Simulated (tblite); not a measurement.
# Geometry relaxation of Si₄H₆ClOF

The run: geometry relaxation of Si₄H₆ClOF. Method and program: GFN2-xTB geometry optimisation, gas phase (tblite 0.8.0).

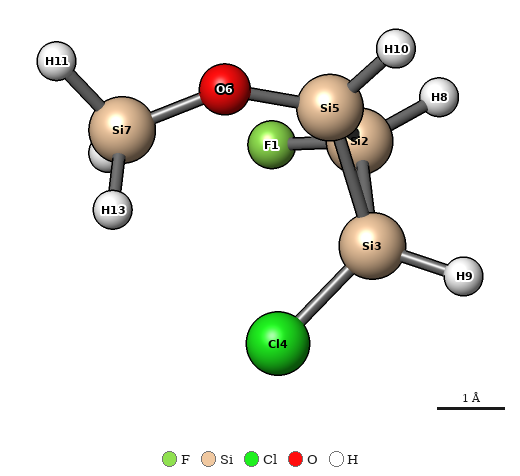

*The input geometry (ball-and-stick view, seen at a tilt; atoms are numbered from 1 in the order of the input).*

Bond lengths as drawn: Cl–Si 2.03 Å, F–Si 1.61 Å, H–Si 1.47 to 1.50 Å, O–Si 1.64 to 1.66 Å and Si–Si 2.22 to 2.28 Å.

## Input file
```
{"job": {"xc": "GFN2-xTB", "basis": "xTB", "kind": "relax"}, "charge": 0, "multiplicity": 1}
F     -0.250800    -2.178300    -1.226900
Si    -1.467600    -1.307700    -0.645300
Si    -1.444900     0.873200    -1.076000
Cl     0.022200     1.585300    -2.287700
Si    -0.835000     0.173600     0.971200
O      0.754400     0.167000     1.370000
Si     2.286000     0.188200     0.726000
H     -2.733600    -2.040500    -0.399800
H     -2.741000     1.608700    -1.196800
H     -1.783200     0.351100     2.105700
H      3.263100    -0.137600     1.791800
H      2.368800    -0.821700    -0.352700
H      2.557100     1.539100     0.202800
```

The first line tells a small driver script what to run in tblite; the rest is the geometry in Å.

Machine: 1 CPU thread, shared host.

Launch command:
```bash
OMP_NUM_THREADS=1 python <driver script> task.json out
```

## Log
```
step      E/eV     max force
  0    -637.75932    2.575
  1    -637.90180    0.674
  2    -637.95008    0.591
  3    -638.00143    0.610
  4    -638.06497    0.864
  5    -638.12474    0.779
  6    -638.19195    0.752
  7    -638.25780    0.802
  8    -638.31022    0.659
  9    -638.35463    0.660
 10    -638.38574    0.432
 11    -638.40153    0.280
 12    -638.40973    0.192
 13    -638.41602    0.217
 14    -638.42136    0.167
 15    -638.42725    0.186
 16    -638.43205    0.202
 17    -638.43555    0.212
 18    -638.43774    0.128
 19    -638.43890    0.070
 20    -638.43986    0.078
 21    -638.44133    0.155
 22    -638.44351    0.222
 23    -638.44624    0.235
 24    -638.44877    0.171
 25    -638.45044    0.097
 26    -638.45154    0.090
 27    -638.45276    0.117
 28    -638.45411    0.130
 29    -638.45554    0.118
 30    -638.45702    0.089
 31    -638.45829    0.082
 32    -638.45924    0.090
 33    -638.46007    0.102
 34    -638.46080    0.092
 35    -638.46130    0.057
 36    -638.46156    0.033
 37    -638.46156    0.033
 38    -638.46164    0.032
 39    -638.46194    0.050
 40    -638.46215    0.066
 41    -638.46259    0.073
 42    -638.46288    0.060
 43    -638.46312    0.060
 44    -638.46334    0.069
 45    -638.46363    0.072
 46    -638.46393    0.054
 47    -638.46419    0.043
 48    -638.46441    0.048
 49    -638.46466    0.052
 50    -638.46501    0.058
 51    -638.46544    0.061
 52    -638.46586    0.059
 53    -638.46620    0.049
 54    -638.46648    0.059
 55    -638.46675    0.052
 56    -638.46711    0.058
 57    -638.46762    0.064
 58    -638.46834    0.096
 59    -638.46908    0.092
 60    -638.46957    0.051
 61    -638.46979    0.040
 62    -638.46993    0.043
 63    -638.47012    0.060
 64    -638.47036    0.060
 65    -638.47060    0.062
 66    -638.47076    0.042
 67    -638.47085    0.031
 68    -638.47093    0.026
 69    -638.47099    0.024
 70    -638.47106    0.028
 71    -638.47114    0.026
 72    -638.47122    0.029
 73    -638.47129    0.024
 74    -638.47135    0.024
 75    -638.47141    0.027
 76    -638.47149    0.036
 77    -638.47159    0.033
 78    -638.47167    0.029
 79    -638.47172    0.020
 80    -638.47176    0.022
 81    -638.47182    0.029
 82    -638.47189    0.029
 83    -638.47194    0.021
 84    -638.47197    0.010
 85    -638.47198    0.013
 86    -638.47201    0.019
 87    -638.47204    0.033
 88    -638.47210    0.035
 89    -638.47217    0.027
 90    -638.47222    0.018
 91    -638.47225    0.012
 92    -638.47227    0.012
 93    -638.47229    0.017
 94    -638.47234    0.026
 95    -638.47238    0.028
 96    -638.47241    0.015
 97    -638.47243    0.009
 98    -638.47244    0.011
 99    -638.47247    0.016
100    -638.47251    0.027
101    -638.47257    0.029
102    -638.47262    0.019
103    -638.47266    0.011
104    -638.47267    0.015
105    -638.47269    0.016
106    -638.47273    0.020
107    -638.47279    0.026
108    -638.47287    0.029
109    -638.47293    0.025
110    -638.47298    0.019
111    -638.47303    0.022
112    -638.47309    0.031
113    -638.47317    0.029
114    -638.47323    0.022
115    -638.47326    0.018
116    -638.47329    0.021
117    -638.47334    0.024
118    -638.47340    0.024
119    -638.47345    0.025
120    -638.47349    0.021
121    -638.47352    0.018
122    -638.47354    0.017
123    -638.47356    0.017
124    -638.47359    0.020
125    -638.47361    0.018
126    -638.47363    0.026
127    -638.47367    0.031
128    -638.47373    0.031
129    -638.47380    0.024
130    -638.47385    0.015
131    -638.47387    0.012
132    -638.47390    0.017
133    -638.47394    0.027
134    -638.47400    0.031
135    -638.47407    0.023
136    -638.47411    0.017
137    -638.47414    0.016
138    -638.47416    0.015
139    -638.47420    0.016
140    -638.47423    0.014
141    -638.47426    0.014
142    -638.47429    0.022
143    -638.47432    0.024
144    -638.47434    0.016
145    -638.47436    0.007
146    -638.47436    0.007
147    -638.47437    0.010
148    -638.47438    0.011
149    -638.47439    0.009
150    -638.47439    0.005
151    -638.47439    0.004
152    -638.47440    0.004
153    -638.47440    0.005
154    -638.47441    0.006
155    -638.47441    0.006
156    -638.47442    0.005
157    -638.47442    0.006
158    -638.47443    0.009
159    -638.47445    0.011
160    -638.47446    0.009
161    -638.47446    0.005
162    -638.47447    0.004
```

## Trajectory as extended XYZ (Å, eV, eV/Å), 12 frames, from step=0 to step=162
```
13
Properties=species:S:1:pos:R:3:forces:R:3 step=0 energy=-637.75932
F    -0.2508   -2.1783   -1.2269    0.1030  -0.5350  -0.3690
Si   -1.4676   -1.3077   -0.6453   -0.8260  -1.6030   0.6150
Si   -1.4449    0.8732   -1.0760   -0.5370   2.1800  -1.2610
Cl    0.0222    1.5853   -2.2877   -0.0740   0.1660  -0.1940
Si   -0.8350    0.1736    0.9712    0.2260  -0.2120   1.6510
O     0.7544    0.1670    1.3700    0.5930   0.1760  -0.2060
Si    2.2860    0.1882    0.7260   -0.1590  -0.1390   0.1280
H    -2.7336   -2.0405   -0.3998    0.4270  -0.1740  -0.4070
H    -2.7410    1.6087   -1.1968    0.3910  -0.1040  -0.2050
H    -1.7832    0.3511    2.1057    0.6280   0.1040   0.0030
H     3.2631   -0.1376    1.7918   -0.4710   0.0720  -0.1200
H     2.3688   -0.8217   -0.3527   -0.1350   0.2450   0.2660
H     2.5571    1.5391    0.2028   -0.1650  -0.1760   0.0990
13
Properties=species:S:1:pos:R:3:forces:R:3 step=14 energy=-638.42136
F    -0.4547   -2.3910   -1.2923    0.1110   0.0800   0.0100
Si   -1.5319   -1.3685   -0.6000   -0.0480  -0.0800   0.0250
Si   -1.4381    0.9671   -1.0903   -0.0490  -0.1140   0.0950
Cl   -0.0835    1.7465   -2.4106    0.1080   0.0540  -0.0790
Si   -0.8230    0.1685    1.0633   -0.1640  -0.0200  -0.0240
O     0.7791    0.2263    1.3971   -0.1240  -0.0360  -0.0420
Si    2.2641    0.2037    0.7489   -0.0610  -0.0040   0.0480
H    -2.6132   -2.3672   -0.6158   -0.0300   0.0580   0.0110
H    -2.6383    1.7552   -1.4144   -0.0540   0.0390  -0.0260
H    -1.3503    0.4580    2.4093    0.1390   0.0140   0.0180
H     3.1071   -0.1426    1.8789    0.1020  -0.0110   0.0840
H     2.2809   -0.7928   -0.3092    0.0110  -0.0960  -0.0900
H     2.4975    1.5373    0.2173    0.0610   0.1150  -0.0300
13
Properties=species:S:1:pos:R:3:forces:R:3 step=29 energy=-638.45554
F    -0.3904   -2.2830   -1.2110    0.0410   0.0200   0.0290
Si   -1.5790   -1.3708   -0.5534   -0.0110  -0.0570  -0.0040
Si   -1.4882    0.9456   -1.1077    0.1060   0.0380  -0.0360
Cl   -0.0583    1.7392   -2.3728   -0.0640  -0.0410   0.0700
Si   -0.8953    0.2061    1.0859   -0.0060   0.0090  -0.0380
O     0.7297    0.1750    1.2766    0.0030   0.0110   0.0330
Si    2.2464    0.1813    0.7212    0.0150   0.0090   0.0160
H    -2.6065   -2.4119   -0.6928   -0.0320  -0.0320  -0.0180
H    -2.6556    1.7634   -1.4741   -0.0570   0.0590  -0.0230
H    -1.2040    0.4757    2.5009   -0.0360   0.0150   0.0410
H     3.0572   -0.1314    1.8935    0.0120  -0.0460   0.0120
H     2.3255   -0.8256   -0.3307    0.0290   0.0160  -0.0220
H     2.5140    1.5370    0.2467    0.0010  -0.0020  -0.0610
13
Properties=species:S:1:pos:R:3:forces:R:3 step=44 energy=-638.46334
F    -0.3479   -2.2390   -1.1447    0.0160   0.0050   0.0070
Si   -1.5975   -1.3807   -0.5289   -0.0050  -0.0310  -0.0240
Si   -1.5115    0.9427   -1.1055   -0.0060   0.0290  -0.0140
Cl   -0.0584    1.7229   -2.3410    0.0000  -0.0160   0.0060
Si   -0.9052    0.2188    1.0865   -0.0170   0.0540   0.0390
O     0.7224    0.1782    1.2599   -0.0020   0.0020   0.0090
Si    2.2420    0.1739    0.7081    0.0060   0.0040   0.0110
H    -2.5862   -2.4506   -0.7434    0.0060  -0.0120  -0.0040
H    -2.6551    1.8010   -1.4795    0.0080  -0.0040   0.0130
H    -1.2058    0.4902    2.5075   -0.0010  -0.0110  -0.0130
H     3.0410   -0.1551    1.8854    0.0060  -0.0180  -0.0030
H     2.3372   -0.8281   -0.3480   -0.0070   0.0170  -0.0050
H     2.5206    1.5263    0.2258   -0.0060  -0.0200  -0.0220
13
Properties=species:S:1:pos:R:3:forces:R:3 step=58 energy=-638.46834
F    -0.2766   -2.1945   -1.0877    0.0220   0.0210   0.0050
Si   -1.5774   -1.4000   -0.4904    0.0130   0.0280   0.0150
Si   -1.5266    0.9269   -1.1173    0.0450  -0.0270   0.0130
Cl   -0.0451    1.6832   -2.3388   -0.0200  -0.0130   0.0170
Si   -0.9237    0.2690    1.0921    0.0590   0.0080  -0.0750
O     0.7048    0.2231    1.2886    0.0100  -0.0110  -0.0520
Si    2.2101    0.1636    0.6925   -0.0260  -0.0100   0.0020
H    -2.5076   -2.4987   -0.8031   -0.0230  -0.0020  -0.0040
H    -2.6223    1.8668   -1.4272   -0.0140   0.0020  -0.0190
H    -1.2359    0.4949    2.5128   -0.0110  -0.0070   0.0740
H     3.0286   -0.2037    1.8481   -0.0310   0.0170  -0.0460
H     2.2485   -0.8332   -0.3749   -0.0160   0.0330   0.0430
H     2.5187    1.5030    0.1874   -0.0080  -0.0380   0.0260
13
Properties=species:S:1:pos:R:3:forces:R:3 step=73 energy=-638.47129
F    -0.2351   -2.1463   -1.0453   -0.0070  -0.0050   0.0110
Si   -1.5673   -1.3999   -0.4549    0.0000  -0.0110   0.0090
Si   -1.5296    0.9074   -1.1317   -0.0010   0.0210   0.0070
Cl   -0.0318    1.6606   -2.3323   -0.0100  -0.0020   0.0110
Si   -0.9353    0.3051    1.0988   -0.0040   0.0000   0.0100
O     0.6920    0.2390    1.2794    0.0020   0.0080  -0.0010
Si    2.1910    0.1565    0.6765    0.0030   0.0020  -0.0020
H    -2.4752   -2.4967   -0.8367   -0.0010   0.0000  -0.0100
H    -2.6101    1.8738   -1.4239    0.0150  -0.0090  -0.0070
H    -1.2349    0.4690    2.5374    0.0060  -0.0060  -0.0220
H     3.0124   -0.2232    1.8226   -0.0060  -0.0060  -0.0010
H     2.1996   -0.8374   -0.3896    0.0050   0.0070  -0.0010
H     2.5200    1.4926    0.1821   -0.0010   0.0000  -0.0040
13
Properties=species:S:1:pos:R:3:forces:R:3 step=88 energy=-638.47210
F    -0.2245   -2.1528   -0.9967   -0.0010  -0.0080  -0.0060
Si   -1.5704   -1.4083   -0.4371    0.0000   0.0150   0.0030
Si   -1.5379    0.9018   -1.1326    0.0170  -0.0270   0.0140
Cl   -0.0213    1.6557   -2.3095    0.0070  -0.0030   0.0010
Si   -0.9429    0.3137    1.1020   -0.0010   0.0100   0.0030
O     0.6866    0.2583    1.2665   -0.0050  -0.0030  -0.0040
Si    2.1855    0.1616    0.6653   -0.0020   0.0020   0.0010
H    -2.4699   -2.4944   -0.8676   -0.0010  -0.0010   0.0000
H    -2.5994    1.8827   -1.4362   -0.0140   0.0120  -0.0010
H    -1.2277    0.4498    2.5463    0.0020  -0.0020  -0.0100
H     2.9994   -0.2375    1.8101    0.0000   0.0000   0.0020
H     2.1877   -0.8259   -0.4060   -0.0010   0.0010  -0.0080
H     2.5304    1.4959    0.1778   -0.0010   0.0040   0.0020
13
Properties=species:S:1:pos:R:3:forces:R:3 step=103 energy=-638.47266
F    -0.2346   -2.1788   -0.9818   -0.0060  -0.0020   0.0030
Si   -1.5717   -1.4211   -0.4185    0.0010   0.0110  -0.0030
Si   -1.5344    0.8824   -1.1406   -0.0010   0.0040   0.0020
Cl    0.0060    1.6422   -2.2842   -0.0040  -0.0060  -0.0040
Si   -0.9462    0.3249    1.0984   -0.0010   0.0000   0.0060
O     0.6832    0.2624    1.2556    0.0000  -0.0020   0.0010
Si    2.1832    0.1738    0.6572   -0.0010   0.0010  -0.0010
H    -2.4889   -2.4799   -0.8778    0.0030  -0.0030   0.0000
H    -2.5843    1.8817   -1.4334    0.0100  -0.0040  -0.0010
H    -1.2217    0.4378    2.5456   -0.0100  -0.0040   0.0030
H     2.9903   -0.2449    1.8000    0.0050   0.0000  -0.0060
H     2.1851   -0.7958   -0.4309    0.0020   0.0040  -0.0020
H     2.5296    1.5159    0.1925    0.0030   0.0010   0.0040
13
Properties=species:S:1:pos:R:3:forces:R:3 step=117 energy=-638.47334
F    -0.2543   -2.2055   -0.9638    0.0050   0.0020   0.0020
Si   -1.5812   -1.4282   -0.4039   -0.0130  -0.0120  -0.0150
Si   -1.5225    0.8692   -1.1441    0.0070  -0.0070   0.0010
Cl    0.0356    1.6002   -2.2844   -0.0030  -0.0070   0.0040
Si   -0.9460    0.3234    1.1017   -0.0040   0.0000   0.0030
O     0.6833    0.2598    1.2632    0.0000  -0.0020   0.0030
Si    2.1799    0.1942    0.6512    0.0010  -0.0010   0.0020
H    -2.5136   -2.4691   -0.8776    0.0150   0.0150   0.0120
H    -2.5484    1.8904   -1.4395   -0.0060   0.0110  -0.0040
H    -1.2361    0.4130    2.5483    0.0120   0.0010  -0.0050
H     3.0028   -0.2589    1.7692   -0.0090  -0.0040   0.0010
H     2.1731   -0.7397   -0.4680    0.0000   0.0050  -0.0020
H     2.5228    1.5516    0.2300   -0.0050   0.0000  -0.0010
13
Properties=species:S:1:pos:R:3:forces:R:3 step=132 energy=-638.47390
F    -0.2491   -2.2069   -0.9435    0.0010   0.0070   0.0000
Si   -1.5822   -1.4338   -0.3925   -0.0010   0.0130   0.0000
Si   -1.5252    0.8646   -1.1411   -0.0050  -0.0110   0.0080
Cl    0.0584    1.5464   -2.2788    0.0040   0.0000   0.0070
Si   -0.9535    0.3245    1.1112    0.0020  -0.0080  -0.0150
O     0.6764    0.2588    1.2651   -0.0030   0.0040  -0.0070
Si    2.1680    0.2054    0.6407   -0.0020  -0.0020   0.0020
H    -2.5056   -2.4749   -0.8783   -0.0050  -0.0080   0.0020
H    -2.5154    1.9172   -1.4530   -0.0020   0.0020  -0.0020
H    -1.2289    0.4059    2.5610    0.0000   0.0040   0.0000
H     2.9880   -0.2901    1.7421    0.0090   0.0030  -0.0010
H     2.1549   -0.6912   -0.5082   -0.0020   0.0000  -0.0030
H     2.5098    1.5745    0.2576    0.0040  -0.0040   0.0080
13
Properties=species:S:1:pos:R:3:forces:R:3 step=147 energy=-638.47437
F    -0.2523   -2.1931   -0.9474   -0.0020   0.0000  -0.0010
Si   -1.5930   -1.4369   -0.3914    0.0040  -0.0010   0.0000
Si   -1.5376    0.8646   -1.1353   -0.0020   0.0040  -0.0010
Cl    0.0754    1.5075   -2.2578   -0.0030   0.0000   0.0010
Si   -0.9581    0.3188    1.1140   -0.0030   0.0010   0.0090
O     0.6723    0.2546    1.2575    0.0000   0.0060   0.0020
Si    2.1653    0.2116    0.6357    0.0010  -0.0020   0.0000
H    -2.5028   -2.4973   -0.8638   -0.0010  -0.0010   0.0010
H    -2.5004    1.9346   -1.4758    0.0030  -0.0030  -0.0010
H    -1.2225    0.4151    2.5656    0.0000  -0.0020  -0.0090
H     2.9866   -0.3107    1.7237    0.0010  -0.0020   0.0040
H     2.1517   -0.6580   -0.5334    0.0000   0.0000  -0.0050
H     2.5110    1.5896    0.2907    0.0010   0.0000   0.0000
13
Properties=species:S:1:pos:R:3:forces:R:3 step=162 energy=-638.47447
F    -0.2507   -2.1908   -0.9582    0.0020   0.0010   0.0000
Si   -1.5882   -1.4375   -0.3911    0.0000   0.0000   0.0000
Si   -1.5441    0.8656   -1.1341    0.0000   0.0000   0.0000
Cl    0.0741    1.5018   -2.2537    0.0000   0.0000  -0.0020
Si   -0.9580    0.3200    1.1136    0.0000  -0.0020  -0.0020
O     0.6726    0.2661    1.2574   -0.0010   0.0020  -0.0010
Si    2.1656    0.2119    0.6357   -0.0020   0.0010   0.0020
H    -2.4981   -2.5027   -0.8519   -0.0030   0.0000  -0.0010
H    -2.5011    1.9383   -1.4819    0.0000  -0.0020  -0.0010
H    -1.2258    0.4129    2.5639    0.0020   0.0000   0.0030
H     2.9813   -0.3206    1.7234    0.0010  -0.0020  -0.0010
H     2.1458   -0.6529   -0.5372    0.0010   0.0010   0.0020
H     2.5222    1.5884    0.2962    0.0010   0.0000  -0.0010
```

## Summary

| quantity | value |
| --- | --- |
| outcome | converged |
| total energy | −638.4745 eV |
| wall time | 1.3 s |
| peak memory | 0.2 GiB |

Hardware: one thread of Arm Neoverse V2. The machine was shared with other jobs.
